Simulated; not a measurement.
Single-point calculation, with input and output: YbSb

The run: single-point calculation of YbSb (2 atoms in the cell). Method and program: DFT PBE+U, scalar-relativistic, plane waves, PAW, Ueff = 6 eV on Yb f, spin-polarised.

It belongs to a series of runs on one base structure; here: the base's level on the hybrids' mesh. Figures and captions count atoms from 1; the log counts them from 0 in places.

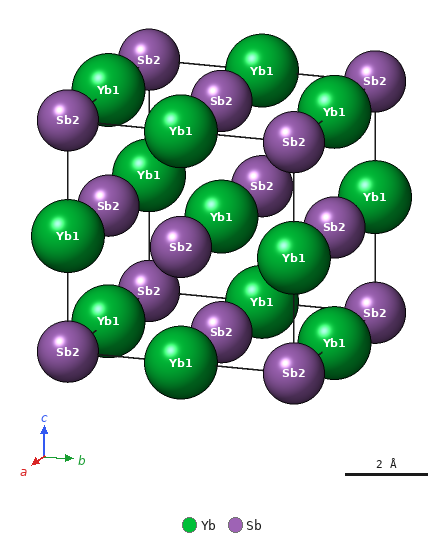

The structure (spheres-only view of the cell 4 times as large as that of the calculation, set on its symmetry axes, seen slightly off an axis; atoms are numbered from 1 in the order of the input). An atom can appear more than once, as a periodic image.

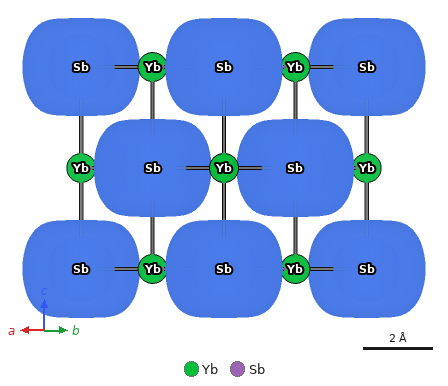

Isosurface of the ELF at 0.4 (blue), seen along [110]. Core shells and regions of very low density are left out. Sticks mark near contacts. The outline is the cell set on symmetry axes. Values along the shortest contacts: Yb–Sb (2.96 Å): the ELF is about 0.35 at the midpoint (no shared electron pair). Core electrons are frozen (PAW), so the fields are smoothed inside the atomic spheres.

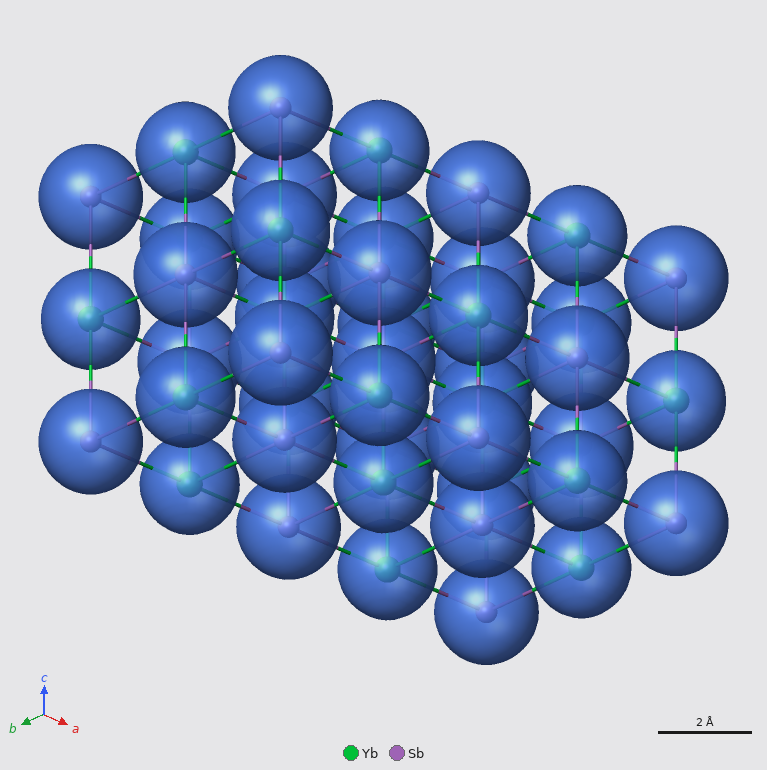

Isosurface of the valence charge density (pseudo) at 0.4 e/Å³ (blue), seen at an oblique angle. Sticks mark near contacts. The outline is the cell set on symmetry axes. At this value the density breaks into separate islands; it holds about 85 % of the electrons treated as valence (semicore included). It is pinched off along the Yb–Sb (2.96 Å) contacts. On the grid the lowest density along these lines, outside the cores, is 0.24 e/Å³ (Yb–Sb, 2.96 Å).

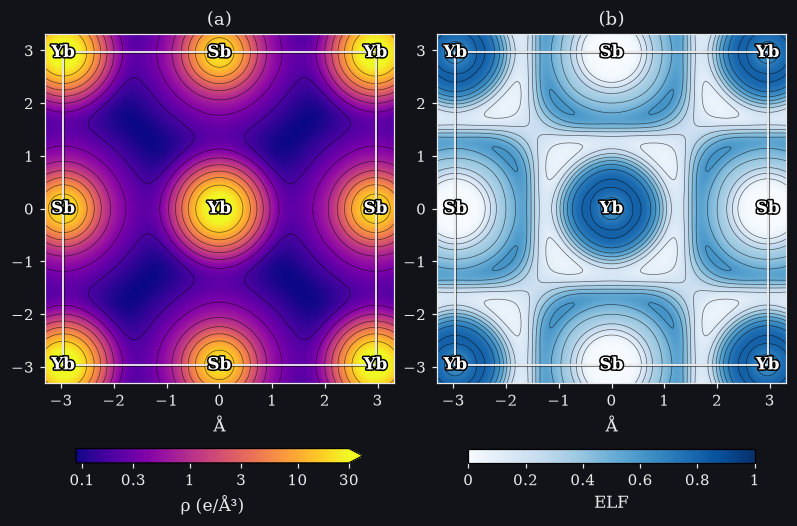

(a) valence electron density; (b) ELF on the (100) plane of the conventional cell. The section cuts through Yb and Sb sites. Yb–Sb (2.96 Å): ρ is about 0.25 e/Å³ halfway; the ELF is about 0.35 at the midpoint; no localised pair between them. Away from the nuclei the density in this plane falls to 0.09 e/Å³ at its lowest. The strong features right at Yb lie inside the PAW spheres (semicore, d or f shells) and say nothing about bonding.

The input and output of the run follow.

Input
```yaml
crystal:
  lattice:
    - [0.0, 2.9609988716, 2.9609988716]
    - [2.9609988716, 0.0, 2.9609988716]
    - [2.9609988716, 2.9609988716, 0.0]
  atoms:
    - { symbol: Yb, position: [0.5, 0.5, 0.5], spin: 0.05 }
    - { symbol: Sb, position: [0.0, 0.0, 0.0] }
basis:
  ecutwfc: 420
  ecutrho_ratio: 4
kpoints:
  mp_grid: { grid: [6, 6, 6] }
hamiltonian:
  xc: pbe
  hubbard: { sites: [{ species: Yb, l: f, u_eff: 6.0 }] }
scf:
  occupations: { method: gaussian, width: 0.05 }
  lower_state_search: "off"
output:
  forces: true
  stress: true
  eigenvalues: true
  populations: true
  hubbard: { sites: [{ species: Yb, l: f }] }
  write_density: true
  write_potential: true
  elf: true
  volumetric_format: npy
magnetization:
  spin_polarized: true
checkpoint:
  read: start.run
  write: ck
  compress: false
  write_wavefunctions: false
  write_every: 100000
```

Launched with:
```bash
dft run input.yaml --threads 4 --pin off --max-ram 6144MiB --backend cpu --events-out ev --progress --plain --runs-dir out
```

Log
```
Warning: checkpoint.read: spin seed differs: saved ab871dd94175…, current 3af5e6871fa9…; the loaded state replaces the seed-built initial guess (but the starting_ns of a DFT+U solve that opens without the state's occupation matrices), so the run may converge into the producing seed's basin, or, where the symmetry group that follows from this deck's starting moments and starting_ns does not hold the saved magnetisation, lose that magnetisation at its first build. Where atoms have moved since the state was saved, this difference can also decide whether moments are moved with them. A self-consistent run of this deck without the state starts from its starting moments and, under a DFT+U term, its starting_ns
Yb: projections on atomic orbitals take those of the free atom [Kr 4d10] 4f14 5s2 5p6 5d0 6s2, of charge +0.00 (hamiltonian.pseudopotentials.projection_atoms); the dataset's partial waves leave at most 1.5e-4 of an orbital's norm unspanned inside its sphere
Sb: projections on atomic orbitals take those of the free atom [Kr] 4d10 5s2 5p3, of charge +0.00 (hamiltonian.pseudopotentials.projection_atoms); the dataset's partial waves leave at most 3.6e-6 of an orbital's norm unspanned inside its sphere
Engine: dft, aarch64-unknown-linux-gnu
Pseudopotentials: kind: paw
Pseudopotential: Yb, paw, valence charge 24, recommended cutoff 420 eV (normal), Yb.paw
Pseudopotential: Sb, paw, valence charge 15, recommended cutoff 420 eV (normal), Sb.paw
Functional definition: PBE
  parameter kappa = 0.804
  parameter beta = 0.06672455060314922
  exchange = pbe_x(kappa = kappa, mu = beta*pi^2/3)
  correlation = pbe_c(beta = beta)
Crystal: 2 atoms, lattice volume = 51.921 Å³
Basis set: ecut = 420 eV, 965 PW (Γ), exchange–correlation on 60×60×60 points (8 copies of the dense FFT grid, shifted against one another)
Bands: 24, of which v1, the nominal top of the filled ones, is band 20 counted from 1 (19 counted from 0)
Symmetry: 48 space group operations
Space group: Fm-3m (ITA 225), of the structure as read, at distance tolerance 3.7e-5 Å
Magnetic group: BNS 225.116 (UNI 1618), of the structure as read, at distance tolerance 3.7e-5 Å
k-points: 16 of 216
Non-local potential: Yb, projectors of the file, l = 0: 3, l = 1: 2, l = 2: 2, l = 3: 3
Non-local potential: Sb, projectors of the file, l = 0: 2, l = 1: 2, l = 2: 2, l = 3: 2
PAW form: soft (Blöchl's): semilocal exchange-correlation on the pseudo side does not see the compensation charge
PAW one-centre angular grid: Yb, 590 points (default); XC on 64 Gauss nodes
PAW one-centre angular grid: Sb, 590 points (default); XC on 64 Gauss nodes
Initial density: read from a saved state, or passed on in memory by an earlier SCF of this step, an earlier step, the calling program or the single point that the run made first
Stability of the state it starts from, as read at its close in the collinear treatment: not read negative (Ritz values of 1 − χ₀K, real part plus size of imaginary part, from 0.70 to 0.81, by its mixing steps under the symmetry group of the SCF that read it); nothing settles its magnetic order
Starting moments: Σ|m| = 0.05 μB on 1 of 2 sites; this step starts from the density that it was given
Initial wavefunctions: pseudopotential atomic-orbital guess
Functional: x = pbe(κ = 0.804, μ = 0.2195149727645171), c = pbe(β = 0.06672455060314922)
iter 1 solved again at ethr=3.34e-7 eV; its pass at ethr=3.10e-3 eV (dr2=1.30e-4 eV) is discarded
SCF iter   1: F=—  HF=-20280.200568 eV  |F-HF|=—  |Δ(HF+E_count)|=         —  Δρ=4.45e-4 (↑4.45e-4 ↓4.45e-4)  dr2=2.56e-4  dr2_m=2.69e-12  M=0.000 μB ∫|m|=0.000 μB  β_m=0.30  ethr=3.34e-7  ⟨swp⟩=3.9  Hψ=6210  notcnv=0
eigensolver tolerance schedule calibrated: the retry pair's looser diagonalisation under-reported the residual by θ = 0.49 (0.12/decade); ethr = c·dr2/N_el runs at the constant in force after the calibration composes with the one it found (an armed cap, an earlier calibration), c = 6.5e-2
preconditioner: auto → none  [insulator: Δε(μ)=0.082 eV  Ē_g=16.744 eV  σ=0.050 eV  W_gap=0.51  n_scr=14 (ndim 8)  ℏωp=31.3 eV  f_vac=0.000  D(μ)=2.33/eV (n_scr^D=14)  ε∞_Penn≈4.5]
SCF iter   2: F=—  HF=-20280.200607 eV  |F-HF|=—  |Δ(HF+E_count)|=   3.85e-5  Δρ=3.15e-4 (↑3.15e-4 ↓3.15e-4)  dr2=2.60e-4  dr2_m=1.94e-12  M=0.000 μB ∫|m|=0.000 μB  β_m=0.24  ethr=3.34e-7  ⟨swp⟩=2.9  Hψ=1542  notcnv=0
preconditioner: auto → Kerker (q_TF=auto, 2.601 Å⁻¹)  [metal: Δε(μ)=0.009 eV  Ē_g=16.767 eV  σ=0.050 eV  W_gap=0.10  n_scr=14 (ndim 8)  ℏωp=31.3 eV  f_vac=0.000  D(μ)=2.32/eV (n_scr^D=14)]
spin=Collinear: Kerker preconditioning applied to the charge; magnetization (m = ρ↑ − ρ↓) channel mixes plain (no charge-response kernel on spin).
SCF iter   3: F=—  HF=-20280.200551 eV  |F-HF|=—  |Δ(HF+E_count)|=   5.62e-5  Δρ=1.40e-4 (↑1.40e-4 ↓1.40e-4)  dr2=2.99e-5  dr2_m=1.68e-12  M=0.000 μB ∫|m|=0.000 μB  β_m=0.20  ethr=3.34e-7  ⟨swp⟩=2.2  Hψ=1266  notcnv=0
SCF iter   4: F=—  HF=-20280.200566 eV  |F-HF|=—  |Δ(HF+E_count)|=   1.50e-5  Δρ=8.34e-5 (↑8.34e-5 ↓8.34e-5)  dr2=1.42e-5  dr2_m=1.53e-12  M=0.000 μB ∫|m|=0.000 μB  β_m=0.41  ethr=4.99e-8  ⟨swp⟩=1.8  Hψ=981  notcnv=0
SCF iter   5: F=—  HF=-20280.200571 eV  |F-HF|=—  |Δ(HF+E_count)|=   5.26e-6  Δρ=1.41e-5 (↑1.41e-5 ↓1.41e-5)  dr2=6.54e-7  dr2_m=6.64e-13  M=0.000 μB ∫|m|=0.000 μB  β_m=0.59  ethr=2.38e-8  ⟨swp⟩=2.1  Hψ=1201  notcnv=0
SCF iter   6: F=-20280.200571 eV  HF=-20280.200571 eV  |F-HF|=1.56e-9  |Δ(HF+E_count)|=   2.12e-8  Δρ=6.56e-6 (↑6.56e-6 ↓6.47e-6)  dr2=7.23e-8  dr2_m=2.65e-12  M=0.000 μB ∫|m|=0.000 μB  ethr=1.67e-10  ⟨swp⟩=9.8  Hψ=7037  notcnv=0
WARN: the starting moments were not kept: the SCF closed with an absolute magnetisation of 6.7e-7 μB, where they sum to 0.05 μB in size (1 site). That is at most 0.1 of that sum. Measured as dr2_m measures the in/out step, that magnetisation stands 1.1e-13 eV from none, at or under the dr2_threshold of 1.0e-7 eV: it is no larger than a step whose dr2_m would equal this threshold. The system may hold no moment; this SCF shows only that its start led to no more than that. This SCF took its magnetisation from a saved state (the deck's checkpoint.read, a session's seed or a resume), or from the single point or search that the run made first, and not from the starting moments. Where the run's atoms have moved since that state, how it is taken is a key of its own (checkpoint.density_extrapolation: follow_atoms, where typed, takes the whole of its magnetisation to them with its atoms, but for some exceptions; the density_extrapolation keyword of a session's seed is the same key). To be rid of a resumed run's state, run its deck in a fresh run directory. To be rid of the state of a single point that the run made first, give starting moments in the input or, where a deck that gives them still makes one, type scf.lower_state_search: off. To try another start, run it without that state.
SCF 1 converged in 6 iterations: F = -20280.200571 eV  dr2 = 7.23e-8
  greatest PAW one-centre occupation: 0.996 electrons in one spin orbital (limit 2), on the Yb atom at site 0 (counted from 0), in its partial waves of l = 0
SCF converged after 6 iterations
Magnetization: 0.0000 μB (19.5000 up, 19.5000 down)
Absolute magnetization: 0.0000 μB (∫|ρ↑−ρ↓|, with the PAW one-centre terms)
Spin contamination: 0.0000 ħ² per cell (⟨S²⟩ above its minimum at these occupations)
Per-site moments (μB) at R_I (Å): [(1.691486132372724e-7, 1.2214120345350001), (2.9759384749977203e-7, 1.2214120345350001)]
Free energy (F): -20280.200571 eV
Harris-Foulkes:  -20280.200571 eV  (|F-HF|=1.56e-9)
Internal energy: -20280.197671 eV  (E = F + TS)
E sigma→0 (E₀):  -20280.199121 eV
Entropy (-TS):   -0.002900 eV (-1.450 meV/atom)
Fermi energy:    12.412937 eV
--- Per-component energies (eV) ---
  E_band       = -68.611932
  E_kinetic    = 570.543787
  E_local      = -7394.255887  (includes V_loc(G=0)·N_el)
  E_nonlocal   = 915.463392
  E_hartree    = 3284.203335
  E_xc         = -305.158259
  E_vxc        = -304.299789  (∫ρ·V_xc dr)
  E_hubbard    = 0.430012  (on-site DFT+U / exact-exchange correction)
  E_vhub       = -40.704552  (the Hubbard potential's part of the band-sum identity)
  E_paw        = -11932.610478  (= ΣΔE_a)
  E_vpaw       = -383.771804  (= ΣTr[D̂ρ^β])
  E_aug_tail   = 0.000002  (compensation charges beyond the density's cutoff)
  E_ewald      = -5418.813575
  E_smearing   = -0.002900  (= −TS)
  E_closure    = -0.000000  (closes the sum)
  Σ components = -20280.200571   (vs F -20280.200571, Δ=0.00e0)
--- Forces (eV/Å), atoms counted from 1 ---
  atom   1  Yb     0.00000000     0.00000000     0.00000000
  atom   2  Sb    -0.00000000    -0.00000000    -0.00000000
  max |Σ_I F_I| component: 9.01e-29 eV/Å
--- Stress (GPa, compression-positive) ---
       11.095045       0.000000      -0.000000
        0.000000      11.095045       0.000000
        0.000000       0.000000      11.095045
  P = ⅓ Tr σ = 11.0950 GPa (110.950 kbar)
--- Band table (eV; the first three rows and the last of 32) ---
  k-point 0 ↑: bands = ["-37.2192", "-15.3505", "-15.3505", "-15.3116", "-15.3116", "-15.3116", "-9.7058", "-9.7058", "-9.7058", "2.5258", "10.9174", "10.9174", "10.9174", "11.0096", "11.1442", "11.1442", "11.1442", "14.4521", "14.4521", "14.4521", "15.3773", "15.3773", "15.3773", "16.4939"]
  k-point 1 ↑: bands = ["-37.2183", "-15.3537", "-15.3537", "-15.3114", "-15.3104", "-15.3104", "-9.7468", "-9.7013", "-9.7013", "2.8876", "10.7644", "10.9396", "10.9396", "11.0240", "11.1237", "11.1237", "11.1452", "12.4135", "13.2698", "13.2698", "15.8634", "15.9345", "15.9345", "18.0493"]
  k-point 2 ↑: bands = ["-37.2165", "-15.3602", "-15.3602", "-15.3112", "-15.3079", "-15.3079", "-9.8267", "-9.6923", "-9.6923", "3.7981", "9.4902", "11.0219", "11.0219", "11.0438", "11.0870", "11.0870", "11.1472", "11.2544", "12.1028", "12.1028", "16.2790", "17.0840", "17.0840", "19.6887"]
  k-point 15 ↓: bands = ["-37.2148", "-15.3544", "-15.3480", "-15.3119", "-15.3056", "-15.3021", "-9.8135", "-9.7755", "-9.7469", "4.2708", "10.3176", "10.6101", "10.8071", "11.0819", "11.1124", "11.1171", "11.1184", "11.1476", "11.4342", "11.6622", "15.4565", "17.0138", "18.1439", "19.3306"]
Occupation matrices written to [file]
--- Löwdin populations: 2 sites ---
  site symbol       q [e]    m [muB]
     0     Yb     24.3535     0.0000
     1     Sb     14.6124     0.0000
  spilling = 0.000875 (of n_electrons = 39.000000)
--- Occupation matrices: 1 shell (run DFT+U table (all-electron-ortho-atomic); ε = 3.01e-3) ---
  Yb0 f_4F: site group Oh (m-3m)
  Yb0 f_4F up     Tr n = 6.9274  λ = 0.984 0.984 0.984 0.992 0.992 0.992 0.999  [3× z3 0.33 (T1u 1.00) T1u(1.00) | 3× z(x2-y2) 0.33 (T2u 1.00) T2u(1.00) | xyz 1.00 (A2u 1.00) A2u(1.00)]
  Yb0 f_4F dn     Tr n = 6.9274  λ = 0.984 0.984 0.984 0.992 0.992 0.992 0.999  [3× z3 0.33 (T1u 1.00) T1u(1.00) | 3× z(x2-y2) 0.33 (T2u 1.00) T2u(1.00) | xyz 1.00 (A2u 1.00) A2u(1.00)]
  Tr n, λ and their labels are of the run-group-symmetrised matrices; stabiliser: 96 of 96 elements of G0×{1,Θ} (closed), max defect 7.7e-8 at τ = 6.4e-4
```

Summary

```csv
quantity,value
outcome,converged
space group (tolerance 0.01 Å),Fm-3m (225)
electrons treated,39
free energy,−20280.2006 eV
Fermi energy,12.413 eV
gap on the k-point mesh,none (metallic)
net moment of the cell,0.00 μB
integrated absolute moment,0.00 μB
pressure,11.10 GPa
largest force (length of the vector),under 0.001 eV/Å
hardware,"4 threads of Arm Neoverse V1, 24 GiB of memory available, shared host"
wall time,1.6 s (CPU time 5.1 s)
peak memory,0.4 GiB
```

Notes

The program warns: some starting moments were not kept. DFT+U on an f shell has many self-consistent states, and spin–orbit coupling is left out here. The cell is under a pressure of 11.1 GPa at this level, so it is not at its equilibrium volume.
